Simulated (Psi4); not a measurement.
# C2H3IO (acetyl iodide) at PBE/def2-SVP (core potential)

What is the vertical ionisation energy of C2H3IO (acetyl iodide) at PBE/def2-SVP (core potential)? The job is set up through a QCSchema input.

The calculation is run with Psi4 1.11.

3 further runs of the same task are left out: 3 that didn't finish.

## (1) Starting point

C2H3IO has 7 atoms, charge 0, and is taken as a singlet. SMILES: `CC(=O)I`. The coordinates come from a PBE0-D4/def2-TZVP relaxation.

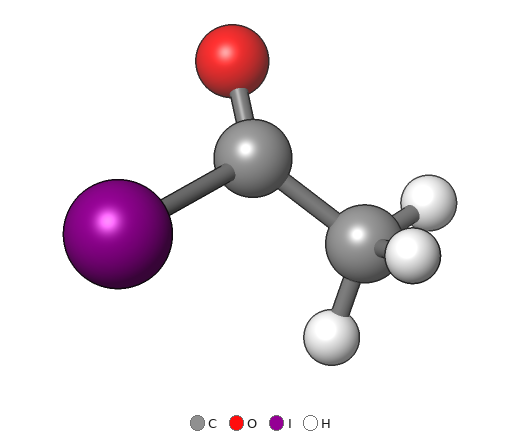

The structure, seen from a chosen angle (carbon grey, oxygen red, iodine purple, hydrogen white).

## (2) A single-point energy at PBE/def2-SVP (core potential)

The input, c2h3io.json:

```json
{
  "schema_name": "qcschema_input",
  "schema_version": 1,
  "molecule": {
    "schema_name": "qcschema_molecule",
    "schema_version": 2,
    "symbols": ["C", "C", "O", "I", "H", "H", "H"],
    "geometry": [0.52415334, 1.22550629, 0.31424256, -0.05446191, -1.51735559, 0.01889726, 1.0646717, -3.24768332, 0.84703194, -3.45560988, -2.14185338, -2.28503793, 2.21373857, 1.4482861, 1.47256908, 0.79788016, 2.06352424, -1.5497455, -1.09035308, 2.16961346, 1.18204259],
    "molecular_charge": 0,
    "molecular_multiplicity": 1,
    "fix_symmetry": "c1"
  },
  "driver": "energy",
  "model": {
    "method": "pbe",
    "basis": "def2-SVP"
  },
  "keywords": {
    "puream": true,
    "e_convergence": 1e-09,
    "d_convergence": 1e-08,
    "scf_type": "pk",
    "dft_radial_points": 99,
    "dft_spherical_points": 590,
    "scf_properties": ["MULLIKEN_CHARGES", "WIBERG_LOWDIN_INDICES", "LOWDIN_CHARGES"]
  }
}
```

Run with:

```sh
$ psi4 --qcschema c2h3io.json -n 1 --memory 2200MB
```

stdout:

```text
[...]
    !!!  WARNING: ECP capability is in beta. Please check occupations closely.  !!!
[...]
  Running in c1 symmetry.
[...]
  Nuclear repulsion =  172.521789890691878
[...]
  Multiplicity = 1
[...]
  Nalpha       = 24
  Nbeta        = 24
[...]
    Number of basis functions: 83
[...]
   @RKS iter   1:  -450.31686823658657   -2.62096e+00   9.30514e-03 ADIIS/DIIS
[...]
   @RKS iter  12:  -450.64079941556997   -2.10321e-12   6.76487e-09 DIIS
[...]
    Orbital Energies [Eh]
    ---------------------
    Doubly Occupied:
       1A    -18.802081     2A    -10.032396     3A     -9.935462
       4A     -6.599715     5A     -4.668906     6A     -4.656884
       7A     -4.655208     8A     -1.806210     9A     -1.802877
      10A     -1.801632    11A     -1.791674    12A     -1.791632
      13A     -1.005936    14A     -0.713131    15A     -0.636668
      16A     -0.494290    17A     -0.438881    18A     -0.435170
      19A     -0.423376    20A     -0.365339    21A     -0.364670
      22A     -0.247769    23A     -0.235678    24A     -0.226593
[...]
  @RKS Final Energy:  -450.64079941556997
   => Energetics <=
    Nuclear Repulsion Energy =            172.5217898906918776
    One-Electron Energy =               -1068.4703928944397830
    Two-Electron Energy =                 487.8443504636480839
    DFT Exchange-Correlation Energy =     -42.5365468754702363
    Empirical Dispersion Energy =           0.0000000000000000
    VV10 Nonlocal Energy =                  0.0000000000000000
    Total Energy =                       -450.6407994155699726
[...]
 Multipole Moments:
 ------------------------------------------------------------------------------------
     Multipole            Electronic (a.u.)      Nuclear  (a.u.)        Total (a.u.)
 ------------------------------------------------------------------------------------
 L = 1.  Multiply by 2.5417464519 to convert [e a0] to [Debye]
 Dipole X            :        -43.4899323           43.7940680            0.3041357
 Dipole Y            :        -14.2493230           15.2296696            0.9803466
 Dipole Z            :        -29.2258417           29.3973935            0.1715518
 Magnitude           :                                                    1.0406767
[...]
  Mulliken Charges: (a.u.)
   Center  Symbol    Alpha    Beta     Spin     Total
       1     C     2.98352  2.98352  0.00000  0.03296
       2     C     3.05541  3.05541  0.00000 -0.11082
       3     O     4.03275  4.03275  0.00000 -0.06550
       4     I    12.53689 12.53689  0.00000 -0.07378
       5     H     0.46956  0.46956  0.00000  0.06087
       6     H     0.46087  0.46087  0.00000  0.07825
       7     H     0.46099  0.46099  0.00000  0.07802
   Total alpha = 24.00000, Total beta = 24.00000, Total charge =  0.00000
  Lowdin Charges: (a.u.)
[...]
```

The result, in JSON:

```text
{
 "driver": "energy",
 "model": {
  "method": "pbe",
  "basis": "def2-SVP"
 },
 "success": true,
 "return_result": -450.64079941557,
 "properties": {
  "calcinfo_nbasis": 83,
  "calcinfo_nmo": 83,
  "calcinfo_nalpha": 24,
  "calcinfo_nbeta": 24,
  "calcinfo_natom": 7,
  "nuclear_repulsion_energy": 172.52178989069188,
  "return_energy": -450.64079941557,
  "scf_one_electron_energy": -1068.4703928944398,
  "scf_two_electron_energy": 487.8443504636481,
  "scf_xc_energy": -42.536546875470236,
  "scf_dipole_moment": [0.30413569791736705, 0.9803465809365921, 0.17155179711605228],
  "scf_total_energy": -450.64079941557,
  "scf_iterations": 12
 }
}
```

Wall time 23 s (1 thread of Intel Xeon Platinum 8259CL at 2.50GHz (Skylake/Cascade Lake), shared host); peak memory 1.1 GiB.

## (3) The doublet cation: energy and forces at UPBE/def2-SVP (core potential)

The input, input.json:

```json
{
  "schema_name": "qcschema_input",
  "schema_version": 1,
  "molecule": {
    "schema_name": "qcschema_molecule",
    "schema_version": 2,
    "symbols": ["C", "C", "O", "I", "H", "H", "H"],
    "geometry": [0.52415334, 1.22550629, 0.31424256, -0.05446191, -1.51735559, 0.01889726, 1.0646717, -3.24768332, 0.84703194, -3.45560988, -2.14185338, -2.28503793, 2.21373857, 1.4482861, 1.47256908, 0.79788016, 2.06352424, -1.5497455, -1.09035308, 2.16961346, 1.18204259],
    "molecular_charge": 1,
    "molecular_multiplicity": 2,
    "fix_symmetry": "c1",
    "fix_com": true,
    "fix_orientation": true
  },
  "driver": "gradient",
  "model": {
    "method": "pbe",
    "basis": "def2-SVP"
  },
  "keywords": {
    "reference": "uks",
    "puream": true,
    "e_convergence": 1e-09,
    "d_convergence": 1e-08,
    "scf_type": "pk",
    "dft_radial_points": 99,
    "dft_spherical_points": 590,
    "maxiter": 100,
    "scf_properties": ["MULLIKEN_CHARGES", "LOWDIN_CHARGES", "DIPOLE"]
  }
}
```

Run with:

```sh
$ psi4 --qcschema input.json -n 1 --memory 2200MB
```

stdout:

```text
[...]
    !!!  WARNING: ECP capability is in beta. Please check occupations closely.  !!!
[...]
  Running in c1 symmetry.
[...]
  Nuclear repulsion =  172.521789890691906
[...]
  Multiplicity = 2
[...]
  Nalpha       = 24
  Nbeta        = 23
[...]
    Number of basis functions: 83
[...]
   @UKS iter   1:  -450.04803621696135   -2.33783e+00   8.01368e-03 DIIS/ADIIS
[...]
   @UKS iter  18:  -450.29037583939760   -8.52651e-13   2.52461e-09 DIIS
[...]
   @S^2 Observed:                7.523810731E-01
[...]
    Orbital Energies [Eh]
    ---------------------
    Alpha Occupied:
       1A    -19.061690     2A    -10.263799     3A    -10.130938
       4A     -6.890028     5A     -4.961898     6A     -4.949771
       7A     -4.940262     8A     -2.099713     9A     -2.098202
      10A     -2.090076    11A     -2.080207    12A     -2.079296
      13A     -1.254193    14A     -0.939622    15A     -0.892481
      16A     -0.718278    17A     -0.671279    18A     -0.651719
      19A     -0.646363    20A     -0.575423    21A     -0.571833
      22A     -0.512091    23A     -0.498003    24A     -0.489936
    Alpha Virtual:
      25A     -0.306577    26A     -0.304602    27A     -0.127644
[...]
  @UKS Final Energy:  -450.29037583939760
   => Energetics <=
    Nuclear Repulsion Energy =            172.5217898906919061
    One-Electron Energy =               -1056.3481763343274906
    Two-Electron Energy =                 475.7529091244780375
    DFT Exchange-Correlation Energy =     -42.2168985202401075
    Empirical Dispersion Energy =           0.0000000000000000
    VV10 Nonlocal Energy =                  0.0000000000000000
    Total Energy =                       -450.2903758393975977
[...]
 Multipole Moments:
 ------------------------------------------------------------------------------------
     Multipole            Electronic (a.u.)      Nuclear  (a.u.)        Total (a.u.)
 ------------------------------------------------------------------------------------
 L = 1.  Multiply by 2.5417464519 to convert [e a0] to [Debye]
 Dipole X            :         71.3496693          -73.1334592           -1.7837898
 Dipole Y            :         74.8912424          -75.5974731           -0.7062307
 Dipole Z            :         46.0512839          -47.2459876           -1.1947037
 Magnitude           :                                                    2.2600852
[...]
  Mulliken Charges: (a.u.)
   Center  Symbol    Alpha    Beta     Spin     Total
       1     C     3.00893  2.98503  0.02391  0.00604
       2     C     3.01990  3.07125 -0.05135 -0.09115
       3     O     4.06883  3.84869  0.22014  0.08248
       4     I    12.59899 11.80020  0.79880  0.60081
       5     H     0.43111  0.42884  0.00227  0.14004
       6     H     0.43596  0.43290  0.00306  0.13113
       7     H     0.43626  0.43309  0.00318  0.13065
   Total alpha = 24.00000, Total beta = 23.00000, Total charge =  1.00000
  Lowdin Charges: (a.u.)
[...]
  -Total Gradient:
     Atom            X                  Y                   Z
    ------   -----------------  -----------------  -----------------
       1        0.002777201975     0.012075410612     0.001467368520
       2       -0.015826055065    -0.042876252995    -0.009283556513
       3        0.002455325756     0.029486701287     0.000612430732
       4        0.013447422210     0.013338184883     0.008720709176
       5       -0.009757202326    -0.001949794379    -0.006664261036
       6       -0.003438624154    -0.004651905381     0.012544148428
       7        0.010342643945    -0.005426970611    -0.007396199164
[...]
```

The result, in JSON:

```text
{
 "driver": "gradient",
 "model": {
  "method": "pbe",
  "basis": "def2-SVP"
 },
 "success": true,
 "return_result": [0.0027772019745701017, 0.012075410612341117, 0.0014673685198489089, -0.015826055064756428, -0.04287625299518888, -0.009283556513418056, 0.0024553257555350316, 0.029486701286579042, 0.0006124307321908051, 0.01344742221021622, 0.01333818488328825, 0.00872070917639109, -0.009757202326377362, -0.0019497943788028861, -0.006664261036046032, -0.003438624154301566, -0.004651905381281032, 0.012544148427523855, 0.010342643945124325, -0.00542697061067185, -0.007396199164340797],
 "properties": {
  "calcinfo_nbasis": 83,
  "calcinfo_nmo": 83,
  "calcinfo_nalpha": 24,
  "calcinfo_nbeta": 23,
  "calcinfo_natom": 7,
  "nuclear_repulsion_energy": 172.5217898906919,
  "return_energy": -450.2903758393976,
  "return_gradient": [0.0027772019745701017, 0.012075410612341117, 0.0014673685198489089, -0.015826055064756428, -0.04287625299518888, -0.009283556513418056, 0.0024553257555350316, 0.029486701286579042, 0.0006124307321908051, 0.01344742221021622, 0.01333818488328825, 0.00872070917639109, -0.009757202326377362, -0.0019497943788028861, -0.006664261036046032, -0.003438624154301566, -0.004651905381281032, 0.012544148427523855, 0.010342643945124325, -0.00542697061067185, -0.007396199164340797],
  "scf_one_electron_energy": -1056.3481763343275,
  "scf_two_electron_energy": 475.75290912447804,
  "scf_xc_energy": -42.21689852024011,
  "scf_dipole_moment": [-1.7837898328909034, -0.7062306896465316, -1.1947037268570355],
  "scf_total_energy": -450.2903758393976,
  "scf_total_gradient": [0.0027772019745701017, 0.012075410612341117, 0.0014673685198489089, -0.015826055064756428, -0.04287625299518888, -0.009283556513418056, 0.0024553257555350316, 0.029486701286579042, 0.0006124307321908051, 0.01344742221021622, 0.01333818488328825, 0.00872070917639109, -0.009757202326377362, -0.0019497943788028861, -0.006664261036046032, -0.003438624154301566, -0.004651905381281032, 0.012544148427523855, 0.010342643945124325, -0.00542697061067185, -0.007396199164340797],
  "scf_iterations": 18
 }
}
```

Wall time 55 s (1 thread of Intel Xeon Platinum 8259CL at 2.50GHz (Skylake/Cascade Lake), shared host); peak memory 1.1 GiB.

## (4) What came out

Level: PBE/def2-SVP (core potential).

| quantity | value |
| --- | --- |
| singlet C2H3IO: total energy | -450.64080 Eh |
| singlet C2H3IO: dipole moment | 2.65 D |
| singlet C2H3IO: HOMO energy | -6.17 eV |
| singlet C2H3IO: LUMO energy | -2.18 eV |
| singlet C2H3IO: HOMO–LUMO gap | 3.98 eV |
| doublet cation: total energy | -450.29038 Eh |
| doublet cation: HOMO energy (highest over α and β) | -13.06 eV |
| doublet cation: LUMO energy (lowest over α and β) | -12.84 eV |
| doublet cation: ⟨S²⟩ | 0.752 |
| doublet cation: largest force on an atom | 2.398 eV/Å |
| vertical ionisation energy (to the doublet cation) | 9.536 eV |

Removing an electron at fixed nuclei costs 9.54 eV (220 kcal/mol). The negative HOMO energy of the first species, 6.17 eV, lies 3.37 eV below that difference. Mulliken charges (doublet cation) run from -0.09 on C2 to +0.60 on I4; they depend strongly on the basis.
